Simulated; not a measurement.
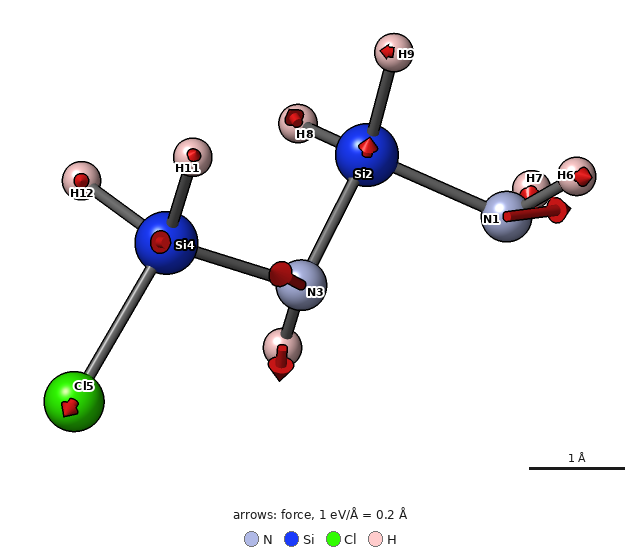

Starting geometry of Si2N2H7Cl with the computed forces as red arrows. Style: ball-and-stick. Shown at a tilt.

The run was meant to prepare an end point of a later path (inversion) calculation, from a guessed geometry; whether the relaxed structure still is that end point isn't judged here.

These are results of RKS B3LYP-D4/def2-mTZVP, not measurements.

Input
```yaml
crystal:
  periodic: [false, false, false]
  atoms:
    - { symbol: "N", position_ang: [-0.6924, 1.1912, 1.7971] }
    - { symbol: Si, position_ang: [-0.5653, -0.2001, 0.9229] }
    - { symbol: "N", position_ang: [0.2412, 0.4366, -0.3977] }
    - { symbol: Si, position_ang: [0.8866, -0.8493, -1.3383] }
    - { symbol: Cl, position_ang: [1.6368, -0.1023, -3.0594] }
    - { symbol: H, position_ang: [-0.17976, 1.14649, 2.65061] }
    - { symbol: H, position_ang: [-1.68372, 1.27773, 2.1651] }
    - { symbol: H, position_ang: [-1.8488, -0.6508, 0.4865] }
    - { symbol: H, position_ang: [0.2638, -1.1115, 1.7571] }
    - { symbol: H, position_ang: [-0.3504, 0.9934, -0.9281] }
    - { symbol: H, position_ang: [1.8433, -1.6371, -0.6048] }
    - { symbol: H, position_ang: [-0.3207, -1.6817, -1.7379] }
basis:
  gaussian: { orbitals: def2-mTZVP }
hamiltonian:
  xc: b3lyp
  dispersion: d4
relax:
  f_tol: 0.015
  max_steps: 40
```

Run as
```bash
dft run input.yaml --threads 2 --pin off --max-ram 3072MiB --backend cpu --events-out ev --progress --plain --runs-dir out
```

> Is this structure relaxed? If not, where do the atoms go?

It isn't relaxed: the largest force vector, on N1, is 5.21 eV/Å. The final displacements have little in common with the starting forces (cosine between the two patterns 0.01). Cl5 moves most after the best rigid fit: 1.79 Å. Largest moves by element: Cl 1.79 Å, H 1.52 Å, N 1.04 Å, Si 0.27 Å. Near-neighbour distances that change, for instance: Si2–Si4 2.765 → 3.119 Å, Si4–Cl5 2.021 → 2.100 Å, N1–Si2 1.648 → 1.720 Å, Si2–N3 1.673 → 1.744 Å. Among the angles between lasting bonds that change: Si2–N3–Si4 109.2° → 128.7°, N1–Si2–N3 97.7° → 110.5°, Si2–N1–H7 109.0° → 121.2°. Over 17 geometry steps the energy falls by 148.5 kJ/mol. The largest force component goes from 3.6 to 0.012 eV/Å.

The B3LYP-D4/def2-mTZVP relaxation behind this (12 atoms in its input) took 76 s on 2 threads of Arm Neoverse V2, with a peak memory of 0.3 GiB. The host was shared, so the time is rough. The program was a development build.
